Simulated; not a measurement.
**Molecular dynamics, with input and output: Si2NH8Cl (part 1 of 5)**

Si2NH8Cl, computed with UKS PBE0/STO-3G.

It belongs to a series of runs on one base structure; here: dynamics from the start. Figures and captions count atoms from 1; the log counts them from 0 in places.

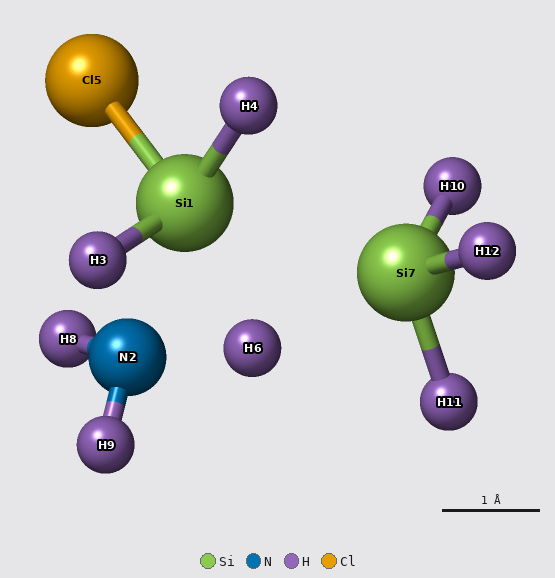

Fig. 1: The starting structure (ball-and-stick view, seen at a tilt; atoms are numbered from 1 in the order of the input).

## Input
```yaml
crystal:
  periodic: [false, false, false]
  atoms:
    - { symbol: Si, position_ang: [-1.1625, 0.1571, 0.3933] }
    - { symbol: "N", position_ang: [0.3308, -1.2489, 0.9666] }
    - { symbol: H, position_ang: [-1.4797, 0.2351, 1.8213] }
    - { symbol: H, position_ang: [-1.9981, 1.2887, -0.0947] }
    - { symbol: Cl, position_ang: [-2.145, -1.3699, -0.537] }
    - { symbol: H, position_ang: [0.9669, -0.5769, 0.0045] }
    - { symbol: Si, position_ang: [0.8441, 0.9848, -1.0288] }
    - { symbol: H, position_ang: [0.188, -2.2315, 0.7636] }
    - { symbol: H, position_ang: [0.808, -1.1619, 1.8571] }
    - { symbol: H, position_ang: [0.7458, 0.5895, -2.4352] }
    - { symbol: H, position_ang: [2.2942, 0.906, -0.732] }
    - { symbol: H, position_ang: [0.6075, 2.4278, -0.9787] }
magnetization:
  spin_polarized: true
basis:
  gaussian: { orbitals: STO-3G }
hamiltonian:
  xc: pbe0
md:
  timestep: 0.5
  n_steps: 150
  ensemble: nve
  temperature: 100.0
  initial_velocities: maxwell_boltzmann
  seed: 484488
```

Command:
```bash
dft run input.yaml --threads 1 --pin off --max-ram 2048MiB --backend cpu --events-out ev --progress --plain --runs-dir out
```

## Log
```
Engine: dft, x86_64-unknown-linux-gnu
Functional definition: PBE0
  parameter a = 0.25
  parameter kappa = 0.804
  parameter beta = 0.06672455060314922
  exchange = (1 - a)*pbe_x(kappa = kappa, mu = beta*pi^2/3) + a*exact_x
  correlation = pbe_c(beta = beta)
526 factors; integrals over basis functions are off by at most 1.4e-5 eV
mean field evaluation 1: about -29543.3583 eV, gradient 1.7e1 eV
mean field evaluation 2: about -29543.6552 eV, gradient 1.7e1 eV
mean field evaluation 4: about -29545.6124 eV, gradient 4.1e-1 eV
mean field evaluation 8: about -29545.5970 eV, gradient 6.8e-3 eV
mean field -29545.59697436 eV, -1085.7806620827 hartree, gradient 2.7e-5 eV, S^2 0.000000; 0 other end points of the search recorded, 0 dependent functions left out
the calculation of the forces begins
reference -29545.59699305 eV, -1085.7806627696 hartree; 30, 30 occupied and 10, 10 virtual orbitals, 526 factors
md step     0: t =     0.00 fs  T =   100.0 K  F+E_penalty+E_count = -29545.59697436 eV  E_kin = 0.129260 eV  conserved = -29545.46771436 eV  (24 SCF iters)
these checks for a lower state are left out or cut short: starts, cluster_reference, orbital_swaps, neighbouring_geometries, increment
526 factors; integrals over basis functions are off by at most 1.4e-5 eV
mean field evaluation 16: about -29545.5903 eV, gradient 3.5e-4 eV
mean field -29545.59034458 eV, -1085.7804184428 hartree, gradient 2.2e-5 eV, S^2 0.000000; 0 other end points of the search recorded, 0 dependent functions left out
the calculation of the forces begins
reference -29545.59036326 eV, -1085.7804191293 hartree; 30, 30 occupied and 10, 10 virtual orbitals, 526 factors
md step     1: t =     0.50 fs  T =    94.5 K  F+E_penalty+E_count = -29545.59034458 eV  E_kin = 0.122166 eV  conserved = -29545.46817810 eV  (22 SCF iters)
[... from here on the SCF iterations and repeated set-up lines of each step are left out, up to the last step ...]
md step     2: t =     1.00 fs  T =   154.1 K  F+E_penalty+E_count = -29545.66839954 eV  E_kin = 0.199229 eV  conserved = -29545.46917048 eV  (24 SCF iters)
md step     3: t =     1.50 fs  T =   267.3 K  F+E_penalty+E_count = -29545.81571803 eV  E_kin = 0.345498 eV  conserved = -29545.47021991 eV  (29 SCF iters)
md step     4: t =     2.00 fs  T =   421.0 K  F+E_penalty+E_count = -29546.01549912 eV  E_kin = 0.544214 eV  conserved = -29545.47128517 eV  (27 SCF iters)
md step     5: t =     2.50 fs  T =   601.5 K  F+E_penalty+E_count = -29546.25065157 eV  E_kin = 0.777561 eV  conserved = -29545.47309066 eV  (26 SCF iters)
md step     6: t =     3.00 fs  T =   786.9 K  F+E_penalty+E_count = -29546.49416295 eV  E_kin = 1.017136 eV  conserved = -29545.47702648 eV  (26 SCF iters)
md step     7: t =     3.50 fs  T =   933.9 K  F+E_penalty+E_count = -29546.69122698 eV  E_kin = 1.207124 eV  conserved = -29545.48410329 eV  (26 SCF iters)
md step     8: t =     4.00 fs  T =   973.6 K  F+E_penalty+E_count = -29546.75054235 eV  E_kin = 1.258535 eV  conserved = -29545.49200710 eV  (25 SCF iters)
md step     9: t =     4.50 fs  T =   848.8 K  F+E_penalty+E_count = -29546.58834913 eV  E_kin = 1.097141 eV  conserved = -29545.49120843 eV  (26 SCF iters)
md step    10: t =     5.00 fs  T =   615.3 K  F+E_penalty+E_count = -29546.26707113 eV  E_kin = 0.795376 eV  conserved = -29545.47169473 eV  (26 SCF iters)
md step    11: t =     5.50 fs  T =   499.2 K  F+E_penalty+E_count = -29546.09745846 eV  E_kin = 0.645248 eV  conserved = -29545.45221056 eV  (25 SCF iters)
md step    12: t =     6.00 fs  T =   681.5 K  F+E_penalty+E_count = -29546.34683180 eV  E_kin = 0.880879 eV  conserved = -29545.46595233 eV  (25 SCF iters)
md step    13: t =     6.50 fs  T =  1031.7 K  F+E_penalty+E_count = -29546.82558023 eV  E_kin = 1.333589 eV  conserved = -29545.49199109 eV  (25 SCF iters)
md step    14: t =     7.00 fs  T =  1275.2 K  F+E_penalty+E_count = -29547.14717354 eV  E_kin = 1.648266 eV  conserved = -29545.49890731 eV  (25 SCF iters)
md step    15: t =     7.50 fs  T =  1296.2 K  F+E_penalty+E_count = -29547.16590753 eV  E_kin = 1.675451 eV  conserved = -29545.49045702 eV  (25 SCF iters)
md step    16: t =     8.00 fs  T =  1155.4 K  F+E_penalty+E_count = -29546.97272076 eV  E_kin = 1.493498 eV  conserved = -29545.47922270 eV  (25 SCF iters)
md step    17: t =     8.50 fs  T =   966.7 K  F+E_penalty+E_count = -29546.72108832 eV  E_kin = 1.249509 eV  conserved = -29545.47157958 eV  (25 SCF iters)
md step    18: t =     9.00 fs  T =   815.3 K  F+E_penalty+E_count = -29546.52253657 eV  E_kin = 1.053822 eV  conserved = -29545.46871441 eV  (24 SCF iters)
md step    19: t =     9.50 fs  T =   736.4 K  F+E_penalty+E_count = -29546.42100906 eV  E_kin = 0.951889 eV  conserved = -29545.46912025 eV  (26 SCF iters)
md step    20: t =    10.00 fs  T =   727.8 K  F+E_penalty+E_count = -29546.41134259 eV  E_kin = 0.940805 eV  conserved = -29545.47053731 eV  (27 SCF iters)
md step    21: t =    10.50 fs  T =   773.7 K  F+E_penalty+E_count = -29546.47159067 eV  E_kin = 1.000137 eV  conserved = -29545.47145333 eV  (27 SCF iters)
md step    22: t =    11.00 fs  T =   862.1 K  F+E_penalty+E_count = -29546.58601067 eV  E_kin = 1.114401 eV  conserved = -29545.47160986 eV  (27 SCF iters)
md step    23: t =    11.50 fs  T =   989.0 K  F+E_penalty+E_count = -29546.75001792 eV  E_kin = 1.278364 eV  conserved = -29545.47165391 eV  (27 SCF iters)
md step    24: t =    12.00 fs  T =  1151.6 K  F+E_penalty+E_count = -29546.96124883 eV  E_kin = 1.488605 eV  conserved = -29545.47264387 eV  (26 SCF iters)
md step    25: t =    12.50 fs  T =  1337.1 K  F+E_penalty+E_count = -29547.20412438 eV  E_kin = 1.728398 eV  conserved = -29545.47572632 eV  (26 SCF iters)
md step    26: t =    13.00 fs  T =  1510.3 K  F+E_penalty+E_count = -29547.43388925 eV  E_kin = 1.952270 eV  conserved = -29545.48161970 eV  (26 SCF iters)
md step    27: t =    13.50 fs  T =  1609.5 K  F+E_penalty+E_count = -29547.56958576 eV  E_kin = 2.080471 eV  conserved = -29545.48911449 eV  (26 SCF iters)
md step    28: t =    14.00 fs  T =  1568.2 K  F+E_penalty+E_count = -29547.51941703 eV  E_kin = 2.027031 eV  conserved = -29545.49238622 eV  (25 SCF iters)
md step    29: t =    14.50 fs  T =  1385.0 K  F+E_penalty+E_count = -29547.27218760 eV  E_kin = 1.790230 eV  conserved = -29545.48195737 eV  (25 SCF iters)
md step    30: t =    15.00 fs  T =  1203.8 K  F+E_penalty+E_count = -29547.01742695 eV  E_kin = 1.555978 eV  conserved = -29545.46144910 eV  (25 SCF iters)
md step    31: t =    15.50 fs  T =  1234.8 K  F+E_penalty+E_count = -29547.05541256 eV  E_kin = 1.596127 eV  conserved = -29545.45928591 eV  (24 SCF iters)
md step    32: t =    16.00 fs  T =  1495.5 K  F+E_penalty+E_count = -29547.41409031 eV  E_kin = 1.933091 eV  conserved = -29545.48099930 eV  (24 SCF iters)
md step    33: t =    16.50 fs  T =  1769.3 K  F+E_penalty+E_count = -29547.78309602 eV  E_kin = 2.287007 eV  conserved = -29545.49608879 eV  (24 SCF iters)
md step    34: t =    17.00 fs  T =  1873.2 K  F+E_penalty+E_count = -29547.91443907 eV  E_kin = 2.421336 eV  conserved = -29545.49310282 eV  (25 SCF iters)
md step    35: t =    17.50 fs  T =  1804.8 K  F+E_penalty+E_count = -29547.81513354 eV  E_kin = 2.332839 eV  conserved = -29545.48229502 eV  (24 SCF iters)
md step    36: t =    18.00 fs  T =  1663.0 K  F+E_penalty+E_count = -29547.62363629 eV  E_kin = 2.149580 eV  conserved = -29545.47405635 eV  (25 SCF iters)
md step    37: t =    18.50 fs  T =  1534.6 K  F+E_penalty+E_count = -29547.45538416 eV  E_kin = 1.983610 eV  conserved = -29545.47177395 eV  (23 SCF iters)
md step    38: t =    19.00 fs  T =  1447.9 K  F+E_penalty+E_count = -29547.34474290 eV  E_kin = 1.871596 eV  conserved = -29545.47314660 eV  (26 SCF iters)
md step    39: t =    19.50 fs  T =  1390.7 K  F+E_penalty+E_count = -29547.27223233 eV  E_kin = 1.797677 eV  conserved = -29545.47455580 eV  (26 SCF iters)
md step    40: t =    20.00 fs  T =  1346.9 K  F+E_penalty+E_count = -29547.21536857 eV  E_kin = 1.741026 eV  conserved = -29545.47434256 eV  (26 SCF iters)
md step    41: t =    20.50 fs  T =  1316.4 K  F+E_penalty+E_count = -29547.17450882 eV  E_kin = 1.701540 eV  conserved = -29545.47296910 eV  (26 SCF iters)
md step    42: t =    21.00 fs  T =  1312.2 K  F+E_penalty+E_count = -29547.16788455 eV  E_kin = 1.696140 eV  conserved = -29545.47174433 eV  (26 SCF iters)
md step    43: t =    21.50 fs  T =  1346.7 K  F+E_penalty+E_count = -29547.21272195 eV  E_kin = 1.740785 eV  conserved = -29545.47193687 eV  (25 SCF iters)
md step    44: t =    22.00 fs  T =  1417.2 K  F+E_penalty+E_count = -29547.30628586 eV  E_kin = 1.831840 eV  conserved = -29545.47444610 eV  (25 SCF iters)
md step    45: t =    22.50 fs  T =  1496.2 K  F+E_penalty+E_count = -29547.41336164 eV  E_kin = 1.934024 eV  conserved = -29545.47933720 eV  (25 SCF iters)
md step    46: t =    23.00 fs  T =  1534.8 K  F+E_penalty+E_count = -29547.46844412 eV  E_kin = 1.983838 eV  conserved = -29545.48460564 eV  (25 SCF iters)
md step    47: t =    23.50 fs  T =  1489.4 K  F+E_penalty+E_count = -29547.41022063 eV  E_kin = 1.925214 eV  conserved = -29545.48500696 eV  (26 SCF iters)
md step    48: t =    24.00 fs  T =  1378.0 K  F+E_penalty+E_count = -29547.25745373 eV  E_kin = 1.781259 eV  conserved = -29545.47619467 eV  (25 SCF iters)
md step    49: t =    24.50 fs  T =  1305.1 K  F+E_penalty+E_count = -29547.15393308 eV  E_kin = 1.686929 eV  conserved = -29545.46700383 eV  (24 SCF iters)
md step    50: t =    25.00 fs  T =  1357.6 K  F+E_penalty+E_count = -29547.22899847 eV  E_kin = 1.754856 eV  conserved = -29545.47414257 eV  (24 SCF iters)
md step    51: t =    25.50 fs  T =  1465.0 K  F+E_penalty+E_count = -29547.38376868 eV  E_kin = 1.893689 eV  conserved = -29545.49008010 eV  (22 SCF iters)
md step    52: t =    26.00 fs  T =  1471.2 K  F+E_penalty+E_count = -29547.39511145 eV  E_kin = 1.901681 eV  conserved = -29545.49343016 eV  (22 SCF iters)
md step    53: t =    26.50 fs  T =  1332.7 K  F+E_penalty+E_count = -29547.20501895 eV  E_kin = 1.722711 eV  conserved = -29545.48230795 eV  (21 SCF iters)
md step    54: t =    27.00 fs  T =  1152.7 K  F+E_penalty+E_count = -29546.96086083 eV  E_kin = 1.490011 eV  conserved = -29545.47085018 eV  (25 SCF iters)
md step    55: t =    27.50 fs  T =  1046.3 K  F+E_penalty+E_count = -29546.82198913 eV  E_kin = 1.352457 eV  conserved = -29545.46953220 eV  (24 SCF iters)
md step    56: t =    28.00 fs  T =  1030.5 K  F+E_penalty+E_count = -29546.80736694 eV  E_kin = 1.331998 eV  conserved = -29545.47536847 eV  (23 SCF iters)
md step    57: t =    28.50 fs  T =  1043.4 K  F+E_penalty+E_count = -29546.82867983 eV  E_kin = 1.348737 eV  conserved = -29545.47994247 eV  (26 SCF iters)
md step    58: t =    29.00 fs  T =  1027.4 K  F+E_penalty+E_count = -29546.80789431 eV  E_kin = 1.328010 eV  conserved = -29545.47988423 eV  (26 SCF iters)
md step    59: t =    29.50 fs  T =   971.7 K  F+E_penalty+E_count = -29546.73301457 eV  E_kin = 1.256060 eV  conserved = -29545.47695464 eV  (26 SCF iters)
md step    60: t =    30.00 fs  T =   901.3 K  F+E_penalty+E_count = -29546.63885639 eV  E_kin = 1.165063 eV  conserved = -29545.47379294 eV  (26 SCF iters)
md step    61: t =    30.50 fs  T =   848.4 K  F+E_penalty+E_count = -29546.56859052 eV  E_kin = 1.096581 eV  conserved = -29545.47200961 eV  (27 SCF iters)
md step    62: t =    31.00 fs  T =   832.3 K  F+E_penalty+E_count = -29546.54797133 eV  E_kin = 1.075792 eV  conserved = -29545.47217981 eV  (26 SCF iters)
md step    63: t =    31.50 fs  T =   852.0 K  F+E_penalty+E_count = -29546.57543302 eV  E_kin = 1.101295 eV  conserved = -29545.47413823 eV  (27 SCF iters)
md step    64: t =    32.00 fs  T =   888.2 K  F+E_penalty+E_count = -29546.62487412 eV  E_kin = 1.148052 eV  conserved = -29545.47682240 eV  (26 SCF iters)
md step    65: t =    32.50 fs  T =   916.7 K  F+E_penalty+E_count = -29546.66294734 eV  E_kin = 1.184925 eV  conserved = -29545.47802279 eV  (25 SCF iters)
md step    66: t =    33.00 fs  T =   933.1 K  F+E_penalty+E_count = -29546.68181903 eV  E_kin = 1.206164 eV  conserved = -29545.47565524 eV  (25 SCF iters)
md step    67: t =    33.50 fs  T =   969.3 K  F+E_penalty+E_count = -29546.72470865 eV  E_kin = 1.252933 eV  conserved = -29545.47177570 eV  (24 SCF iters)
md step    68: t =    34.00 fs  T =  1064.5 K  F+E_penalty+E_count = -29546.84954908 eV  E_kin = 1.375967 eV  conserved = -29545.47358168 eV  (25 SCF iters)
md step    69: t =    34.50 fs  T =  1196.6 K  F+E_penalty+E_count = -29547.02999525 eV  E_kin = 1.546726 eV  conserved = -29545.48326963 eV  (25 SCF iters)
md step    70: t =    35.00 fs  T =  1269.7 K  F+E_penalty+E_count = -29547.13241187 eV  E_kin = 1.641227 eV  conserved = -29545.49118502 eV  (24 SCF iters)
md step    71: t =    35.50 fs  T =  1209.6 K  F+E_penalty+E_count = -29547.05097039 eV  E_kin = 1.563495 eV  conserved = -29545.48747545 eV  (25 SCF iters)
md step    72: t =    36.00 fs  T =  1060.4 K  F+E_penalty+E_count = -29546.84511878 eV  E_kin = 1.370639 eV  conserved = -29545.47447983 eV  (24 SCF iters)
md step    73: t =    36.50 fs  T =   958.1 K  F+E_penalty+E_count = -29546.70364086 eV  E_kin = 1.238385 eV  conserved = -29545.46525605 eV  (24 SCF iters)
md step    74: t =    37.00 fs  T =   998.0 K  F+E_penalty+E_count = -29546.75858738 eV  E_kin = 1.290022 eV  conserved = -29545.46856554 eV  (26 SCF iters)
md step    75: t =    37.50 fs  T =  1147.6 K  F+E_penalty+E_count = -29546.96170687 eV  E_kin = 1.483443 eV  conserved = -29545.47826374 eV  (24 SCF iters)
md step    76: t =    38.00 fs  T =  1300.0 K  F+E_penalty+E_count = -29547.16443876 eV  E_kin = 1.680394 eV  conserved = -29545.48404473 eV  (26 SCF iters)
md step    77: t =    38.50 fs  T =  1378.5 K  F+E_penalty+E_count = -29547.26519535 eV  E_kin = 1.781880 eV  conserved = -29545.48331533 eV  (26 SCF iters)
md step    78: t =    39.00 fs  T =  1376.0 K  F+E_penalty+E_count = -29547.25776544 eV  E_kin = 1.778574 eV  conserved = -29545.47919176 eV  (26 SCF iters)
md step    79: t =    39.50 fs  T =  1329.0 K  F+E_penalty+E_count = -29547.19289254 eV  E_kin = 1.717865 eV  conserved = -29545.47502804 eV  (26 SCF iters)
md step    80: t =    40.00 fs  T =  1281.2 K  F+E_penalty+E_count = -29547.12857010 eV  E_kin = 1.656086 eV  conserved = -29545.47248393 eV  (26 SCF iters)
md step    81: t =    40.50 fs  T =  1261.7 K  F+E_penalty+E_count = -29547.10266967 eV  E_kin = 1.630856 eV  conserved = -29545.47181404 eV  (26 SCF iters)
md step    82: t =    41.00 fs  T =  1280.2 K  F+E_penalty+E_count = -29547.12718541 eV  E_kin = 1.654772 eV  conserved = -29545.47241320 eV  (26 SCF iters)
md step    83: t =    41.50 fs  T =  1333.3 K  F+E_penalty+E_count = -29547.19656362 eV  E_kin = 1.723418 eV  conserved = -29545.47314588 eV  (27 SCF iters)
md step    84: t =    42.00 fs  T =  1416.7 K  F+E_penalty+E_count = -29547.30417284 eV  E_kin = 1.831248 eV  conserved = -29545.47292459 eV  (26 SCF iters)
md step    85: t =    42.50 fs  T =  1535.5 K  F+E_penalty+E_count = -29547.45685291 eV  E_kin = 1.984793 eV  conserved = -29545.47205985 eV  (26 SCF iters)
md step    86: t =    43.00 fs  T =  1697.9 K  F+E_penalty+E_count = -29547.66797972 eV  E_kin = 2.194714 eV  conserved = -29545.47326615 eV  (26 SCF iters)
md step    87: t =    43.50 fs  T =  1886.4 K  F+E_penalty+E_count = -29547.91788103 eV  E_kin = 2.438410 eV  conserved = -29545.47947056 eV  (24 SCF iters)
md step    88: t =    44.00 fs  T =  2032.7 K  F+E_penalty+E_count = -29548.11636360 eV  E_kin = 2.627437 eV  conserved = -29545.48892666 eV  (24 SCF iters)
md step    89: t =    44.50 fs  T =  2041.7 K  F+E_penalty+E_count = -29548.13343297 eV  E_kin = 2.639121 eV  conserved = -29545.49431174 eV  (24 SCF iters)
md step    90: t =    45.00 fs  T =  1871.6 K  F+E_penalty+E_count = -29547.90749130 eV  E_kin = 2.419250 eV  conserved = -29545.48824176 eV  (24 SCF iters)
md step    91: t =    45.50 fs  T =  1605.4 K  F+E_penalty+E_count = -29547.54723772 eV  E_kin = 2.075169 eV  conserved = -29545.47206919 eV  (24 SCF iters)
md step    92: t =    46.00 fs  T =  1422.1 K  F+E_penalty+E_count = -29547.29847433 eV  E_kin = 1.838185 eV  conserved = -29545.46028916 eV  (24 SCF iters)
md step    93: t =    46.50 fs  T =  1444.5 K  F+E_penalty+E_count = -29547.33275779 eV  E_kin = 1.867203 eV  conserved = -29545.46555504 eV  (24 SCF iters)
md step    94: t =    47.00 fs  T =  1620.6 K  F+E_penalty+E_count = -29547.57487546 eV  E_kin = 2.094848 eV  conserved = -29545.48002702 eV  (24 SCF iters)
md step    95: t =    47.50 fs  T =  1792.8 K  F+E_penalty+E_count = -29547.80600957 eV  E_kin = 2.317400 eV  conserved = -29545.48860985 eV  (22 SCF iters)
md step    96: t =    48.00 fs  T =  1848.3 K  F+E_penalty+E_count = -29547.87705400 eV  E_kin = 2.389111 eV  conserved = -29545.48794329 eV  (25 SCF iters)
md step    97: t =    48.50 fs  T =  1772.5 K  F+E_penalty+E_count = -29547.77405326 eV  E_kin = 2.291187 eV  conserved = -29545.48286670 eV  (26 SCF iters)
md step    98: t =    49.00 fs  T =  1609.8 K  F+E_penalty+E_count = -29547.55860411 eV  E_kin = 2.080853 eV  conserved = -29545.47775138 eV  (26 SCF iters)
md step    99: t =    49.50 fs  T =  1414.7 K  F+E_penalty+E_count = -29547.30282881 eV  E_kin = 1.828697 eV  conserved = -29545.47413161 eV  (26 SCF iters)
md step   100: t =    50.00 fs  T =  1230.6 K  F+E_penalty+E_count = -29547.06238067 eV  E_kin = 1.590666 eV  conserved = -29545.47171490 eV  (26 SCF iters)
md step   101: t =    50.50 fs  T =  1089.1 K  F+E_penalty+E_count = -29546.87744306 eV  E_kin = 1.407762 eV  conserved = -29545.46968109 eV  (26 SCF iters)
```

Run time: the PBE0/STO-3G dynamics run behind this (12 atoms in its input) took 8 min on one thread of Intel Xeon at 2.6 GHz (Ice Lake), with a peak memory of 0.17 GiB. The host was shared, so the time is rough. The program was a development build.
